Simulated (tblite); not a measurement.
# C2H8BBrSi2 (SMILES C[SiH]1B(Br)C1[SiH3]): a chain of runs

Wanted: a structure relaxation (IPEA1-xTB), then a structure relaxation, then a structure relaxation of C2H8BBrSi2. The setting varied is the fmax. Input form: an ASE script.

Program for the calculation: tblite 0.8.0.

5 further runs of the same task are left out: 5 set aside as unsound or not needed.

## (1) The system as given

C2H8BBrSi2: 14 atoms, total charge 0, spin state singlet. SMILES: `C[SiH]1B(Br)C1[SiH3]`. The shape comes from a force field and isn't a relaxed structure. The run starts from this shape.

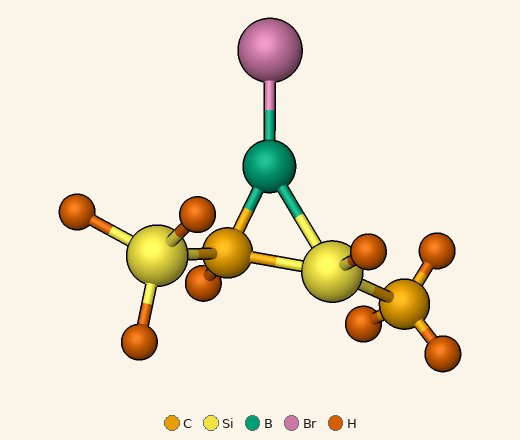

The structure, seen from a chosen angle (carbon amber, silicon yellow, boron teal, bromine pink, hydrogen orange).

## (2) A structure relaxation at IPEA1-xTB (run 4)

File job.py:

```python
# IPEA1-xTB geometry optimisation with ASE
import json
import numpy as np
from ase import Atoms
from tblite.ase import TBLite
from ase.units import Hartree
from ase.units import Debye
from ase.optimize import BFGS

system = Atoms(
    symbols=["C", "Si", "B", "Br", "C", "Si", "H", "H", "H", "H", "H", "H", "H", "H"],
    positions=[
        [0.825900, -2.322000, 0.556800],
        [0.814500, -0.505800, -0.034900],
        [-0.942400, -0.179700, -1.095300],
        [-2.016700, -0.489500, -2.664800],
        [-0.622000, 0.472100, 0.299600],
        [-0.312500, 2.331800, 0.189700],
        [1.783500, -2.537700, 0.998800],
        [0.015800, -2.385900, 1.296300],
        [0.581100, -2.926800, -0.276600],
        [1.898600, -0.051700, -0.903200],
        [-1.283900, 0.114000, 1.159600],
        [0.555100, 2.619000, -0.957700],
        [-1.645700, 3.042900, 0.030100],
        [0.335700, 2.790100, 1.430600],
    ],
)
start = system.get_positions()

system.calc = TBLite(method="IPEA1-xTB", verbosity=0)
opt = BFGS(system, trajectory="opt.traj", logfile="-")
done = opt.run(fmax=0.05, steps=400)
print("converged:", done, "after", opt.nsteps, "steps")
print(f"Potential energy: {system.get_potential_energy() / Hartree:.6f} Eh")
print(f"Dipole: {np.linalg.norm(system.get_dipole_moment()) / Debye:.4f} D")
for a, q in zip(system, system.get_charges()):
    print(f"{a.symbol}{a.index + 1} {q:+.4f}")
print("Final positions (angstrom):")
for a in system:
    print(f"{a.symbol:<2} {a.x:12.6f} {a.y:12.6f} {a.z:12.6f}")
print(f"largest displacement {np.linalg.norm(system.positions - start, axis=1).max():.4f} angstrom")
json.dump(dict(energy=system.get_potential_energy(), forces=system.get_forces().tolist(), dipole=system.get_dipole_moment().tolist(), charges=system.get_charges().tolist(),
               symbols=system.get_chemical_symbols(), start=start.tolist(), final=system.positions.tolist(), success=bool(done)), open("results.json", "w"))
```

Run with:

```bash
$ python job.py
```

What it wrote:

```text
Step     Time          Energy          fmax
BFGS:    0 hh:mm:ss     -502.497700        7.010995
BFGS:    1 hh:mm:ss     -503.438220        3.139418
BFGS:    2 hh:mm:ss     -503.834623        1.512799
BFGS:    3 hh:mm:ss     -503.976962        1.252436
BFGS:    4 hh:mm:ss     -504.052504        0.831594
BFGS:    5 hh:mm:ss     -504.191603        1.518588
BFGS:    6 hh:mm:ss     -504.290777        1.324308
BFGS:    7 hh:mm:ss     -504.373904        0.749453
BFGS:    8 hh:mm:ss     -504.418630        0.546948
BFGS:    9 hh:mm:ss     -504.462324        0.703154
BFGS:   10 hh:mm:ss     -504.502678        0.925547
BFGS:   11 hh:mm:ss     -504.542487        0.841564
BFGS:   12 hh:mm:ss     -504.583083        0.561889
BFGS:   13 hh:mm:ss     -504.609537        0.366046
BFGS:   14 hh:mm:ss     -504.621892        0.268278
BFGS:   15 hh:mm:ss     -504.628175        0.229753
[... 34 lines of this table left out ...]
BFGS:   50 hh:mm:ss     -504.750266        0.135387
BFGS:   51 hh:mm:ss     -504.752002        0.164435
BFGS:   52 hh:mm:ss     -504.753654        0.126243
BFGS:   53 hh:mm:ss     -504.754609        0.073892
BFGS:   54 hh:mm:ss     -504.755127        0.065493
BFGS:   55 hh:mm:ss     -504.755619        0.076205
BFGS:   56 hh:mm:ss     -504.756211        0.071967
BFGS:   57 hh:mm:ss     -504.756724        0.044124
converged: True after 57 steps
Potential energy: -18.549468 Eh
Dipole: 3.4752 D
C1 -0.1090
Si2 +0.1747
B3 -0.0797
Br4 -0.0504
C5 -0.1027
Si6 +0.1346
H7 +0.0486
H8 +0.0481
H9 +0.0504
H10 -0.0284
H11 +0.0767
H12 -0.0512
H13 -0.0562
H14 -0.0555
Final positions (angstrom):
C      0.934752    -2.255659     0.454086
Si     0.662808    -0.548309    -0.338149
B     -0.972093    -0.187469    -1.298017
Br    -2.522427    -0.909049    -2.190072
C     -0.976888     0.570571     0.081524
Si    -0.177338     2.275933     0.213451
H      1.902717    -2.356525     0.966144
H      0.167511    -2.497248     1.204551
H      0.895847    -3.078837    -0.274379
H      1.882726     0.187528    -0.280483
H     -1.850599     0.504968     0.741828
H      0.829584     2.497931    -0.784036
H     -1.192478     3.273750     0.024343
H      0.402879     2.493215     1.508209
largest displacement 0.8106 angstrom
```

Run time: 3.6 s. Hardware: 1 thread of Intel Xeon at 2.50GHz (Skylake/Cascade Lake), shared host; peak memory 0.11 GiB.

The path in brief:

```csv
step,energy from the first frame kept (eV),largest force (eV/Å)
0,0.0000,7.0110
3,-1.4793,1.2524
6,-1.7931,1.3243
9,-1.9646,0.7032
12,-2.0854,0.5619
15,-2.1305,0.2298
18,-2.1488,0.2968
21,-2.1578,0.1676
24,-2.1669,0.1077
27,-2.1774,0.3331
30,-2.1976,0.1548
33,-2.2090,0.2384
36,-2.2202,0.1578
39,-2.2304,0.1150
42,-2.2357,0.2076
45,-2.2440,0.1647
48,-2.2503,0.0828
51,-2.2543,0.1644
54,-2.2574,0.0655
57,-2.2590,0.0441
```

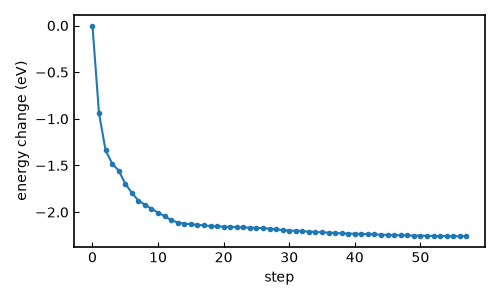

Energy along the run.

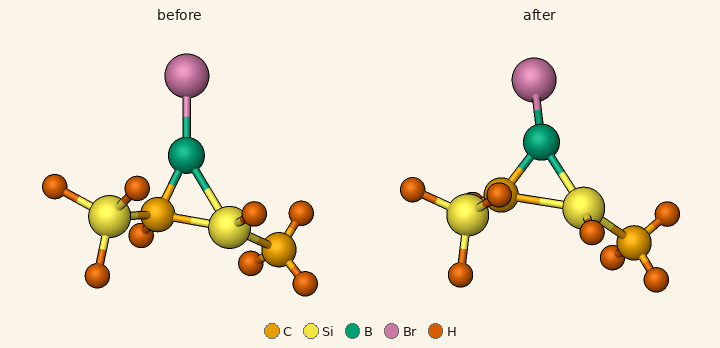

Before and after, at one scale.

After the run. Bond lengths: C1–Si2 1.902 Å, Si2–B3 1.930 Å, B3–Br4 1.929 Å, B3–C5 1.574 Å, C5–Si6 1.888 Å, C1–H7 1.100 Å, C1–H8 1.100 Å, C1–H9 1.100 Å, Si2–H10 1.426 Å, C5–H11 1.097 Å, Si6–H12 1.435 Å, Si6–H13 1.436 Å, Si6–H14 1.435 Å. Some angles: C1–Si2–B3 119.7°, Si2–B3–Br4 147.2°, Si2–B3–C5 69.9°, Br4–B3–C5 125.7°, B3–C5–Si6 119.7°, C1–Si2–H10 108.9°, B3–Si2–H10 130.4°, Si2–C1–H7 113.7°, Si2–C1–H8 112.4°, Si2–C1–H9 113.0°. A long bond or contact: Si2–C5 2.029 Å.

## (3) A geometry optimisation at IPEA1-xTB (run 5)

File xtb_job.py:

```python
import json
import numpy as np
from ase import Atom, Atoms
from tblite.ase import TBLite
from ase.units import Debye
from ase.optimize import BFGS

molecule = Atoms([
    Atom("C", (0.825900, -2.322000, 0.556800)),
    Atom("Si", (0.814500, -0.505800, -0.034900)),
    Atom("B", (-0.942400, -0.179700, -1.095300)),
    Atom("Br", (-2.016700, -0.489500, -2.664800)),
    Atom("C", (-0.622000, 0.472100, 0.299600)),
    Atom("Si", (-0.312500, 2.331800, 0.189700)),
    Atom("H", (1.783500, -2.537700, 0.998800)),
    Atom("H", (0.015800, -2.385900, 1.296300)),
    Atom("H", (0.581100, -2.926800, -0.276600)),
    Atom("H", (1.898600, -0.051700, -0.903200)),
    Atom("H", (-1.283900, 0.114000, 1.159600)),
    Atom("H", (0.555100, 2.619000, -0.957700)),
    Atom("H", (-1.645700, 3.042900, 0.030100)),
    Atom("H", (0.335700, 2.790100, 1.430600)),
])
start = molecule.get_positions()

molecule.calc = TBLite(method="IPEA1-xTB", charge=0, verbosity=0)
opt = BFGS(molecule, trajectory="opt.traj", logfile="-")
done = opt.run(fmax=0.02, steps=400)
print("converged:", done, "after", opt.nsteps, "steps")
print(f"E: {molecule.get_potential_energy():.6f} eV")
print(f"Dipole: {np.linalg.norm(molecule.get_dipole_moment()) / Debye:.4f} D")
print("Charges:", np.round(molecule.get_charges(), 4))
print("Final positions (angstrom):")
for a in molecule:
    print(f"{a.symbol:<2} {a.x:12.6f} {a.y:12.6f} {a.z:12.6f}")
print(f"largest displacement {np.linalg.norm(molecule.positions - start, axis=1).max():.4f} angstrom")
json.dump(dict(energy=molecule.get_potential_energy(), forces=molecule.get_forces().tolist(), dipole=molecule.get_dipole_moment().tolist(), charges=molecule.get_charges().tolist(),
               symbols=molecule.get_chemical_symbols(), start=start.tolist(), final=molecule.positions.tolist(), success=bool(done)), open("results.json", "w"))
```

Run with:

```bash
$ python xtb_job.py
```

What it wrote:

```text
Step     Time          Energy          fmax
BFGS:    0 hh:mm:ss     -502.497700        7.010995
BFGS:    1 hh:mm:ss     -503.438220        3.139418
BFGS:    2 hh:mm:ss     -503.834623        1.512799
BFGS:    3 hh:mm:ss     -503.976962        1.252436
BFGS:    4 hh:mm:ss     -504.052504        0.831594
BFGS:    5 hh:mm:ss     -504.191603        1.518588
BFGS:    6 hh:mm:ss     -504.290777        1.324308
BFGS:    7 hh:mm:ss     -504.373904        0.749453
BFGS:    8 hh:mm:ss     -504.418630        0.546948
BFGS:    9 hh:mm:ss     -504.462324        0.703154
BFGS:   10 hh:mm:ss     -504.502678        0.925547
BFGS:   11 hh:mm:ss     -504.542487        0.841564
BFGS:   12 hh:mm:ss     -504.583083        0.561889
BFGS:   13 hh:mm:ss     -504.609537        0.366046
BFGS:   14 hh:mm:ss     -504.621892        0.268278
BFGS:   15 hh:mm:ss     -504.628175        0.229753
[... 112 lines of this table left out ...]
BFGS:  128 hh:mm:ss     -504.808362        0.034452
BFGS:  129 hh:mm:ss     -504.808445        0.027510
BFGS:  130 hh:mm:ss     -504.808500        0.027353
BFGS:  131 hh:mm:ss     -504.808582        0.022255
BFGS:  132 hh:mm:ss     -504.808823        0.040320
BFGS:  133 hh:mm:ss     -504.809037        0.039820
BFGS:  134 hh:mm:ss     -504.809220        0.024670
BFGS:  135 hh:mm:ss     -504.809306        0.015422
converged: True after 135 steps
E: -504.809306 eV
Dipole: 3.6108 D
Charges: [-0.1079  0.1733 -0.0817 -0.0508 -0.1013  0.135   0.0501  0.0472  0.0507
 -0.0272  0.0774 -0.052  -0.0574 -0.0553]
Final positions (angstrom):
C      0.920528    -2.193088     0.497960
Si     0.574213    -0.569330    -0.416427
B     -1.092685    -0.216508    -1.320027
Br    -2.692315    -0.913459    -2.139403
C     -1.035248     0.584937     0.028634
Si    -0.072711     2.200562     0.211769
H      1.291219    -2.010760     1.518793
H      0.036778    -2.836288     0.609693
H      1.687477    -2.814738     0.014496
H      1.793659     0.172883    -0.471171
H     -1.893292     0.567263     0.711456
H      0.740020     2.499673    -0.932303
H     -1.035233     3.261237     0.335626
H      0.764589     2.238415     1.379904
largest displacement 1.1495 angstrom
```

Wall time 6.9 s (1 thread of Intel Xeon at 2.50GHz (Skylake/Cascade Lake), shared host); peak memory 0.11 GiB.

The path in brief:

```csv
step,energy from the first frame kept (eV),largest force (eV/Å)
0,0.0000,7.0110
6,-1.7931,1.3243
12,-2.0854,0.5619
18,-2.1488,0.2968
24,-2.1669,0.1077
30,-2.1976,0.1548
36,-2.2202,0.1578
42,-2.2357,0.2076
48,-2.2503,0.0828
54,-2.2574,0.0655
60,-2.2595,0.0250
66,-2.2616,0.0682
72,-2.2717,0.0919
78,-2.2774,0.0917
84,-2.2804,0.0382
90,-2.2838,0.0943
96,-2.2883,0.1021
102,-2.2959,0.1429
108,-2.3000,0.0456
114,-2.3046,0.0657
120,-2.3074,0.0534
126,-2.3100,0.0827
132,-2.3111,0.0403
135,-2.3116,0.0154
```

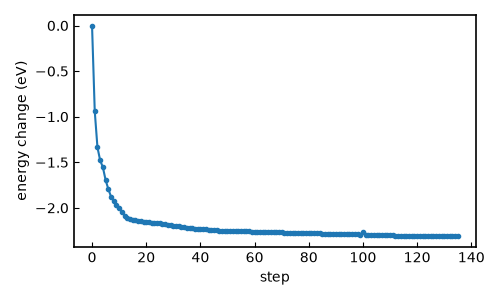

Energy along the run.

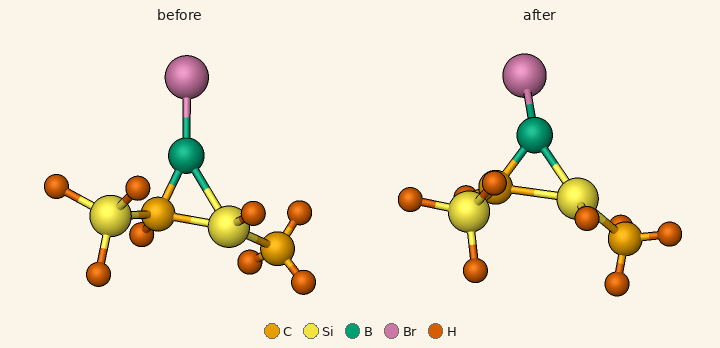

Before and after, at one scale.

After the run. Bond lengths: C1–Si2 1.895 Å, Si2–B3 1.929 Å, B3–Br4 1.928 Å, B3–C5 1.570 Å, C5–Si6 1.890 Å, C1–H7 1.101 Å, C1–H8 1.099 Å, C1–H9 1.099 Å, Si2–H10 1.429 Å, C5–H11 1.097 Å, Si6–H12 1.435 Å, Si6–H13 1.438 Å, Si6–H14 1.438 Å. Some angles: C1–Si2–B3 122.7°, Si2–B3–Br4 148.2°, Si2–B3–C5 70.1°, Br4–B3–C5 125.5°, B3–C5–Si6 122.6°, C1–Si2–H10 107.9°, B3–Si2–H10 128.7°, Si2–C1–H7 111.5°, Si2–C1–H8 113.8°, Si2–C1–H9 113.6°. A long bond or contact: Si2–C5 2.030 Å.

## (4) A structure relaxation at IPEA1-xTB (run 6)

Edit job.py of step 2 so:

```diff
@@ -1,2 +1,2 @@
-# IPEA1-xTB geometry optimisation with ASE
+"""IPEA1-xTB geometry optimisation with ASE"""
 import json
@@ -5,3 +5,2 @@
 from tblite.ase import TBLite
-from ase.units import Hartree
 from ase.units import Debye
@@ -30,7 +29,7 @@
 
-system.calc = TBLite(method="IPEA1-xTB", verbosity=0)
+system.calc = TBLite(method="IPEA1-xTB", charge=0, multiplicity=1, verbosity=0)
 opt = BFGS(system, trajectory="opt.traj", logfile="-")
-done = opt.run(fmax=0.05, steps=400)
+done = opt.run(fmax=0.005, steps=400)
 print("converged:", done, "after", opt.nsteps, "steps")
-print(f"Potential energy: {system.get_potential_energy() / Hartree:.6f} Eh")
+print(f"Potential energy: {system.get_potential_energy():.6f} eV")
 print(f"Dipole: {np.linalg.norm(system.get_dipole_moment()) / Debye:.4f} D")
```

Run with:

```bash
$ python job.py
```

What it wrote:

```text
Step     Time          Energy          fmax
BFGS:    0 hh:mm:ss     -502.497700        7.010995
BFGS:    1 hh:mm:ss     -503.438220        3.139418
BFGS:    2 hh:mm:ss     -503.834623        1.512799
BFGS:    3 hh:mm:ss     -503.976962        1.252436
BFGS:    4 hh:mm:ss     -504.052504        0.831594
BFGS:    5 hh:mm:ss     -504.191603        1.518588
BFGS:    6 hh:mm:ss     -504.290777        1.324308
BFGS:    7 hh:mm:ss     -504.373904        0.749453
BFGS:    8 hh:mm:ss     -504.418630        0.546948
BFGS:    9 hh:mm:ss     -504.462324        0.703154
BFGS:   10 hh:mm:ss     -504.502678        0.925547
BFGS:   11 hh:mm:ss     -504.542487        0.841564
BFGS:   12 hh:mm:ss     -504.583083        0.561889
BFGS:   13 hh:mm:ss     -504.609537        0.366046
BFGS:   14 hh:mm:ss     -504.621892        0.268278
BFGS:   15 hh:mm:ss     -504.628175        0.229753
[... 119 lines of this table left out ...]
BFGS:  135 hh:mm:ss     -504.809306        0.015422
BFGS:  136 hh:mm:ss     -504.809346        0.015132
BFGS:  137 hh:mm:ss     -504.809378        0.016224
BFGS:  138 hh:mm:ss     -504.809412        0.021505
BFGS:  139 hh:mm:ss     -504.809447        0.018617
BFGS:  140 hh:mm:ss     -504.809475        0.010669
BFGS:  141 hh:mm:ss     -504.809488        0.006128
BFGS:  142 hh:mm:ss     -504.809495        0.004287
converged: True after 142 steps
Potential energy: -504.809495 eV
Dipole: 3.6163 D
C1 -0.1079
Si2 +0.1735
B3 -0.0819
Br4 -0.0509
C5 -0.1011
Si6 +0.1350
H7 +0.0500
H8 +0.0471
H9 +0.0506
H10 -0.0272
H11 +0.0774
H12 -0.0518
H13 -0.0577
H14 -0.0553
Final positions (angstrom):
C      0.920234    -2.191995     0.497346
Si     0.572697    -0.567755    -0.415987
B     -1.095246    -0.213445    -1.317409
Br    -2.691750    -0.914687    -2.139576
C     -1.038143     0.584270     0.033223
Si    -0.070369     2.197871     0.209906
H      1.272998    -2.009900     1.524473
H      0.041049    -2.843929     0.593194
H      1.700188    -2.805160     0.023592
H      1.794922     0.169858    -0.472715
H     -1.894614     0.568189     0.718062
H      0.735814     2.498850    -0.938616
H     -1.029427     3.261124     0.336652
H      0.768645     2.237509     1.376854
largest displacement 1.1650 angstrom
```

Run time: 6.3 s. Hardware: 1 thread of Intel Xeon at 2.50GHz (Skylake/Cascade Lake), shared host; peak memory 0.11 GiB.

Step by step:

```csv
step,energy from the first frame kept (eV),largest force (eV/Å)
0,0.0000,7.0110
6,-1.7931,1.3243
12,-2.0854,0.5619
18,-2.1488,0.2968
24,-2.1669,0.1077
30,-2.1976,0.1548
36,-2.2202,0.1578
42,-2.2357,0.2076
48,-2.2503,0.0828
54,-2.2574,0.0655
60,-2.2595,0.0250
66,-2.2616,0.0682
72,-2.2717,0.0919
78,-2.2774,0.0917
84,-2.2804,0.0382
90,-2.2838,0.0943
96,-2.2883,0.1021
102,-2.2959,0.1429
108,-2.3000,0.0456
114,-2.3046,0.0657
120,-2.3074,0.0534
126,-2.3100,0.0827
132,-2.3111,0.0403
138,-2.3117,0.0215
142,-2.3118,0.0043
```

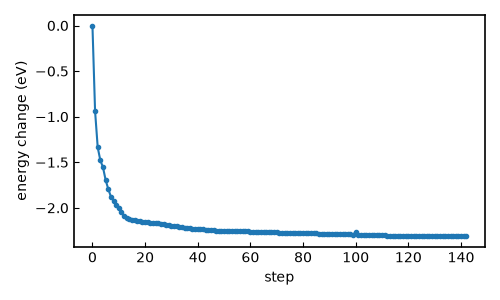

Energy along the run.

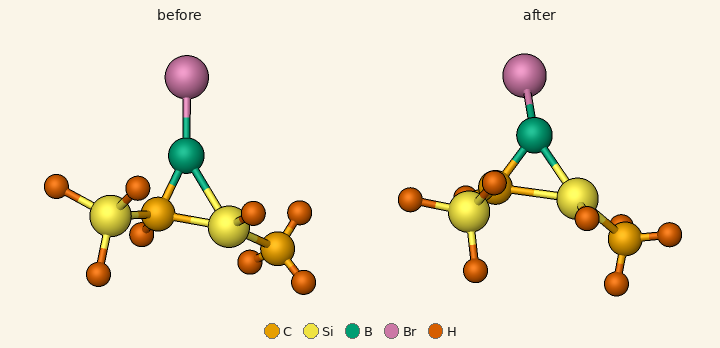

Before and after, at one scale.

After the run. Bond lengths: C1–Si2 1.896 Å, Si2–B3 1.929 Å, B3–Br4 1.928 Å, B3–C5 1.570 Å, C5–Si6 1.890 Å, C1–H7 1.101 Å, C1–H8 1.099 Å, C1–H9 1.099 Å, Si2–H10 1.429 Å, C5–H11 1.097 Å, Si6–H12 1.435 Å, Si6–H13 1.437 Å, Si6–H14 1.438 Å. Some angles: C1–Si2–B3 122.8°, Si2–B3–Br4 148.1°, Si2–B3–C5 70.1°, Br4–B3–C5 125.6°, B3–C5–Si6 122.2°, C1–Si2–H10 107.7°, B3–Si2–H10 128.8°, Si2–C1–H7 111.5°, Si2–C1–H8 113.8°, Si2–C1–H9 113.6°. A long bond or contact: Si2–C5 2.031 Å.

## (5) Results

```
                                 quantity         value
run 4, IPEA1-xTB: total energy at the end  -18.54947 Eh
          run 4, IPEA1-xTB: dipole moment        3.48 D
run 5, IPEA1-xTB: total energy at the end  -18.55140 Eh
          run 5, IPEA1-xTB: dipole moment        3.61 D
run 6, IPEA1-xTB: total energy at the end  -18.55141 Eh
          run 6, IPEA1-xTB: dipole moment        3.62 D
```

In words: The optimisation (run 4, IPEA1-xTB) took 57 steps and changed the energy by -2.259 eV. The optimisation (run 5, IPEA1-xTB) took 135 steps and changed the energy by -2.312 eV. The optimisation (run 6, IPEA1-xTB) took 142 steps and changed the energy by -2.312 eV. Mulliken charges (run 6, IPEA1-xTB) run from -0.11 on C1 to +0.17 on Si2.
